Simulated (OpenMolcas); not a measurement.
COSe: single-point calculation (part 1 of 2)

System: COSe, SMILES O=C=[Se].
Method: CASSCF/ANO-S-VTZP (OpenMolcas 26.06).

The geometry comes from this level: PBE0-D4/def2-TZVP.

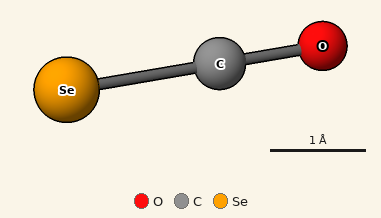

Fig. 1: The structure as given in the input (ball-and-stick view, seen at a tilt).

Key numbers:

- outcome: converged
- total energy: −2512.671257 hartree
- CASSCF energy: −2512.671257 hartree
- basis functions: 82
- hardware: 1 thread of Arm Neoverse V1, 24 GiB of memory available, shared host
- wall time: 9 s
- peak memory: 0.37 GiB

Notes:

The record of the run, not the program, notes: an active orbital turned away from the chosen space.

The input:
```
* COSe CASSCF
>>> EXPORT MOLCAS_PRINT=2

&GATEWAY
  Coord
  3
  angstrom
  O       -0.819960       0.994920      -0.346520
  C       -0.114120       0.138480      -0.048230
  Se       0.934090      -1.133390       0.394750
  Basis=ANO-S-MB
  Group=NoSym

&SEWARD

&RASSCF
  FileOrb=$CurrDir/step1.ScfOrb
  Spin=1
  Nactel=2 0 0
  Inactive=23
  Ras2=2
  OrbListing=Nothing
>>> COPY $Project.RunFile RUNFIL1
>>> COPY $Project.RasOrb INPORB

&GATEWAY
  Coord
  3
  angstrom
  O       -0.819960       0.994920      -0.346520
  C       -0.114120       0.138480      -0.048230
  Se       0.934090      -1.133390       0.394750
  Basis=ANO-S-VTZP
  Group=NoSym
  RICD

&SEWARD
>>> COPY $Project.RunFile RUNFIL2

&EXPBAS

&RASSCF
  FileOrb=$Project.ExpOrb
  Spin=1
  Nactel=2 0 0
  Inactive=23
  Ras2=2
  OrbListing=Nothing
  OrbAppear=Compact
```

Launch command:
```bash
export MOLCAS_MEM=1860
pymolcas step2.inp > step2.log
```

Log:
```
--- Start Module: gateway ---

                                              &GATEWAY

                       available to each process: 1.9 GB of memory, 1 thread

++    Symmetry information:
      ---------------------

                    Character Table for C1

                             E
                    a        1  x, y, xy, Rz, z, xz, Ry, yz, Rx, I
--

++    Basis set information:
      ----------------------

      Basis set label: O.ANO-S...2S1P.

      Electronic valence basis set:
      ------------------
      Associated Effective Charge   8.000000 au
      Associated Actual Charge      8.000000 au
      Nuclear Model: Point charge

      Shell  nPrim  nBasis  Cartesian Spherical Contaminant
         s      10       2        X
         p       6       1        X

      Basis set label: C.ANO-S...2S1P.

      Electronic valence basis set:
      ------------------
      Associated Effective Charge   6.000000 au
      Associated Actual Charge      6.000000 au
      Nuclear Model: Point charge

      Shell  nPrim  nBasis  Cartesian Spherical Contaminant
         s      10       2        X
         p       6       1        X

      Basis set label: SE.ANO-S...4S3P1D.

      Electronic valence basis set:
      ------------------
      Associated Effective Charge  34.000000 au
      Associated Actual Charge     34.000000 au
      Nuclear Model: Point charge

      Shell  nPrim  nBasis  Cartesian Spherical Contaminant
         s      17       4        X
         p      15       3        X
         d       9       1                 X
--

++    Molecular structure info:
      -------------------------

                    ************************************************
                    **** Cartesian Coordinates / bohr, angstrom ****
                    ************************************************

     Center  Label                x              y              z                     x              y              z
        1      O1              -1.549500       1.880126      -0.654828             -0.819960       0.994920      -0.346520
        2      C2              -0.215656       0.261689      -0.091141             -0.114120       0.138480      -0.048230
        3      SE3              1.765174      -2.141797       0.745969              0.934090      -1.133390       0.394750

                    ***************************************
                    *    InterNuclear Distances / bohr    *
                    ***************************************

               1 O1            2 C2            3 SE3
    1 O1       0.000000
    2 C2       2.171686        0.000000
    3 SE3      5.396773        3.225087        0.000000

                    *******************************************
                    *    InterNuclear Distances / angstrom    *
                    *******************************************

               1 O1            2 C2            3 SE3
    1 O1       0.000000
    2 C2       1.149207        0.000000
    3 SE3      2.855849        1.706643        0.000000
--

            Nuclear Potential Energy            135.75723352 au

--- Stop Module: gateway /rc=_RC_ALL_IS_WELL_ ---

--- Start Module: seward ---

                                              &SEWARD

                       available to each process: 1.9 GB of memory, 1 thread

               SEWARD will generate:
                  Multipole Moment integrals up to order  2
                  Kinetic Energy integrals
                  Nuclear Attraction integrals (point charge)
                  One-Electron Hamiltonian integrals
                  Velocity integrals
                  Orbital angular momentum around (  1.0536  -1.2784   0.4453 )
                  Velocity quadrupole around (  1.0536  -1.2784   0.4453 )
                  Two-Electron Repulsion integrals

                   Integrals are discarded if absolute value <: 1.00E-14
                   Integral cutoff threshold is set to       <: 1.00E-16

            Nuclear Potential Energy            135.75723352 au

      Basis set specifications :
      Symmetry species         a
      Basis functions           28

--- Stop Module: seward /rc=_RC_ALL_IS_WELL_ ---
--- Module seward spent 1 second ---

--- Start Module: rasscf ---

                                              &RASSCF

                       available to each process: 1.9 GB of memory, 1 thread

      Header of the ONEINT file:
      --------------------------

      OrdInt status: non-squared

      Cartesian coordinates in angstrom:
      -----------------------------------------------------
      No.  Label        X            Y            Z
      -----------------------------------------------------
       1   O1        -0.81996000   0.99492000  -0.34652000
       2   C2        -0.11412000   0.13848000  -0.04823000
       3   SE3        0.93409000  -1.13339000   0.39475000
      -----------------------------------------------------
      Nuclear repulsion energy =  135.75723352

++    Wave function specifications:
      -----------------------------

      Number of closed shell electrons          46
      Number of electrons in active shells       2
      Max number of holes in RAS1 space          0
      Max nr of electrons in RAS3 space          0
      Number of inactive orbitals               23
      Number of active orbitals                  2
      Number of secondary orbitals               3
      Spin quantum number                      0.0
      State symmetry                             1
--

++    Orbital specifications:
      -----------------------

      Symmetry species                           1
                                                 a
      Frozen orbitals                            0
      Inactive orbitals                         23
      Active orbitals                            2
      RAS1 orbitals                              0
      RAS2 orbitals                              2
      RAS3 orbitals                              0
      Secondary orbitals                         3
      Deleted orbitals                           0
      Number of basis functions                 28
--

++    CI expansion specifications:
      ----------------------------

      Number of CSFs                             3
      Number of spin combinations                3
      Number of determinants                     4
      Number of root(s) required                 1
      Root chosen for geometry opt.              1
      CI root used                               1

      highest root included in the CI            1
      max. size of the explicit Hamiltonian      3
--

++    Optimization specifications:
      ----------------------------

      RASSCF algorithm: Conventional
      Maximum number of macro iterations       200
      Maximum number of SX iterations          100
      Threshold for RASSCF energy            1.000E-08
      Threshold for max MO rotation          1.000E-01
      Threshold for max BLB element          1.000E-04
      Level shift parameter                  5.000E-01
      Make Quasi-Newton update
--

      The MO-coefficients are taken from the file:
      step1.ScfOrb
      Title: SCF orbitals

      Total molecular charge    0.00

      ************************************************************************************************************************
      *                                            Wave function control section                                             *
      ************************************************************************************************************************

                                         RASSCF iterations: Energy and convergence statistics
                                         ----------------------------------------------------

          iter iter root      energy       change     param      element    value   shift minimum  type update hh:mm:ss
 Nr of preliminary CI iterations:   1
      Total energies have been shifted. Add                -2000.00 au
        1   1    8    1  -512.33597249    0.00E+00  -1.63E-01*  23  26 1 -2.69E-02*  0.03   0.00    SX    NO    0:00:00
        2   1    7    1  -512.34011874   -4.15E-03* -1.09E-01*  21  25 1  1.25E-02*  0.05   0.00    SX    NO    0:00:00
        3   1    7    1  -512.34187437   -1.76E-03*  1.01E-01*  23  26 1 -1.38E-02*  0.05   0.00    SX    NO    0:00:00
        4   1    7    1  -512.34323806   -1.36E-03* -6.17E-02   20  26 1 -1.02E-02*  0.06   0.00    SX    NO    0:00:00
        5   1    7    1  -512.34412310   -8.85E-04* -1.67E-01*  21  24 1 -4.45E-03*  0.06   1.52    QN   YES    0:00:00
        6   1    6    1  -512.34546019   -1.34E-03* -7.49E-02   21  25 1 -8.98E-03*  0.07   1.11    QN   YES    0:00:00
        7   1    7    1  -512.34587945   -4.19E-04* -2.79E-01*  21  25 1 -9.66E-03*  0.07   1.27    QN   YES    0:00:00
        8   1    6    1  -512.34629766   -4.18E-04* -1.11E-01*  21  25 1 -2.01E-02*  0.07   0.69    QN   YES    0:00:00
        9   1    6    1  -512.34673022   -4.33E-04*  3.25E-02   23  26 1  1.68E-02*  0.07   0.75    QN   YES    0:00:00
       10   1    5    1  -512.34702676   -2.97E-04*  4.41E-02   23  26 1  9.75E-03*  0.07   2.50    LS   YES    0:00:00
       11   1    6    1  -512.34722813   -2.01E-04*  1.49E-02   23  26 1  7.88E-03*  0.07   1.03    QN   YES    0:00:00
       12   1    6    1  -512.34732005   -9.19E-05*  9.33E-03   17  28 1  7.78E-03*  0.07   1.04    QN   YES    0:00:00
       13   1    6    1  -512.34738417   -6.41E-05* -1.87E-02   20  26 1 -5.12E-03*  0.07   1.06    QN   YES    0:00:00
       14   1    5    1  -512.34742570   -4.15E-05* -2.45E-02   20  26 1 -5.25E-03*  0.07   1.33    QN   YES    0:00:00
       15   1    6    1  -512.34744059   -1.49E-05* -1.77E-02   17  28 1 -7.20E-03*  0.07   0.63    QN   YES    0:00:00
       16   1    5    1  -512.34746222   -2.16E-05* -3.96E-03   20  26 1 -4.36E-03*  0.07   0.63    QN   YES    0:00:00
       17   1    5    1  -512.34747185   -9.63E-06* -5.87E-03   19  28 1  5.96E-04*  0.07   2.50    LS   YES    0:00:00
       18   1    5    1  -512.34747648   -4.63E-06*  1.60E-03   20  26 1  1.78E-03*  0.07   0.80    QN   YES    0:00:00
       19   1    5    1  -512.34747448    2.01E-06*  6.73E-04   20  26 1 -2.18E-03*  0.07   0.40    LS   YES    0:00:00
       20   1    4    1  -512.34747629   -1.82E-06*  1.82E-03   19  28 1  3.57E-04*  0.07   0.90    QN   YES    0:00:00
       21   1    5    1  -512.34747654   -2.48E-07*  2.88E-03   20  26 1 -4.54E-04*  0.07   1.27    QN   YES    0:00:00
       22   1    5    1  -512.34747671   -1.73E-07*  1.41E-03   19  28 1 -3.47E-04*  0.07   0.74    QN   YES    0:00:00
       23   1    5    1  -512.34747682   -1.06E-07* -9.14E-04   20  26 1 -4.52E-04*  0.07   1.16    QN   YES    0:00:00
       24   1    5    1  -512.34747696   -1.37E-07*  3.45E-04   20  26 1 -2.42E-04*  0.07   1.31    QN   YES    0:00:00
       25   1    4    1  -512.34747705   -9.20E-08*  9.20E-04   20  26 1 -1.57E-04*  0.07   1.34    QN   YES    0:00:00
       26   1    3    1  -512.34747717   -1.22E-07* -1.93E-05   20  26 1  3.11E-05   0.07   0.97    QN   YES    0:00:00
       27   1    4    1  -512.34747716    8.87E-09   4.97E-05   20  26 1 -1.39E-04*  0.07   0.05    QN   YES    0:00:00
       28   1    4    1  -512.34747717   -5.60E-09  -1.48E-04   20  26 1 -1.09E-04*  0.07   2.50    QN   YES    0:00:00
       29   1    4    1  -512.34747718   -1.70E-08* -1.38E-04   20  26 1 -5.70E-05   0.07   1.27    QN   YES    0:00:00
       30   1    3    1  -512.34747720   -1.23E-08* -9.44E-05   20  26 1 -2.41E-05   0.07   1.09    QN   YES    0:00:00
       31   1    3    1  -512.34747720   -5.34E-09  -7.57E-05   20  26 1 -1.12E-05   0.07   1.06    QN   YES    0:00:00
      Convergence after 31 iterations
       32   1    3    1  -512.34747720   -2.40E-09  -7.57E-05   20  26 1  4.28E-06   0.07   1.06    QN   YES    0:00:00

      ************************************************************************************************************************
                                                      Wave function printout:
                       occupation of active orbitals, and spin coupling of open shells (u,d: Spin up or down)
      ************************************************************************************************************************

      Note: transformation to natural orbitals
      has been made, which may change the order of the CSFs.

      printout of CI-coefficients larger than  0.05 for root  1
      energy=   -2512.347477
      conf/sym  11     Coeff  Weight
             1  20   0.98527 0.97076
             3  02  -0.17098 0.02924

      Natural orbitals and occupation numbers for root  1
      sym 1:   1.941528   0.058472

      ************************************************************************************************************************
      *                                                    Final results                                                     *
      ************************************************************************************************************************

++    Final optimization conditions:
      ------------------------------

      Average CI energy                           -2512.34747720
      RASSCF energy for state  1                  -2512.34747720
      Super-CI energy                                -0.00000000
      RASSCF energy change                           -0.00000000
      Max change in MO coefficients              -4.470E-05
      Max non-diagonal density matrix element    -7.569E-05
      Maximum BLB matrix element                  4.281E-06
      (orbital pair  20,  26 in symmetry   1)
      Norm of electronic gradient            2.479E-05
--

      Final state energy(ies):
      ------------------------

::    RASSCF root number  1 Total energy:  -2512.34747720
      Von Neumann Entropy (Root   1) =  0.19055

      Mulliken population analysis for root number:  1
      -----------------------------------------------

++    Molecular charges:
      ------------------

      Mulliken charges per centre
      ---------------------------

                O1      C2      SE3
      Total    8.2974  5.8951 33.8075

      N-E     -0.2974  0.1049  0.1925

      Total electronic charge=   48.000000

      Total            charge=   -0.000000
--

      Expectation values of various properties for root number:  1
      -----------------------------------------------------------

++    Molecular properties:
      ---------------------

      Charge (e):
                      =   -0.0000
      Dipole Moment (debye):
      Origin of the operator (angstrom)=    0.5575   -0.6765    0.2356
                   X=  5.2667E-01               Y= -6.3904E-01               Z=  2.2257E-01           Total=  8.5749E-01
      Quadrupole Moment (debye*angstrom):
      Origin of the operator (angstrom)=    0.5575   -0.6765    0.2356
                  XX= -3.3373E+01              XY=  6.7194E-01              XZ= -2.4574E-01              YY= -3.3613E+01
                  YZ=  3.6078E-01              ZZ= -3.2675E+01
      In traceless form (debye*angstrom)
                  XX= -2.2926E-01              XY=  1.0079E+00              XZ= -3.6862E-01              YY= -5.8882E-01
                  YZ=  5.4118E-01              ZZ=  8.1808E-01
--

      LoProp population analysis for root number:  1
      -----------------------------------------------

++    LoProp analysis:
      ----------------

++    Static properties:
      ------------------
```
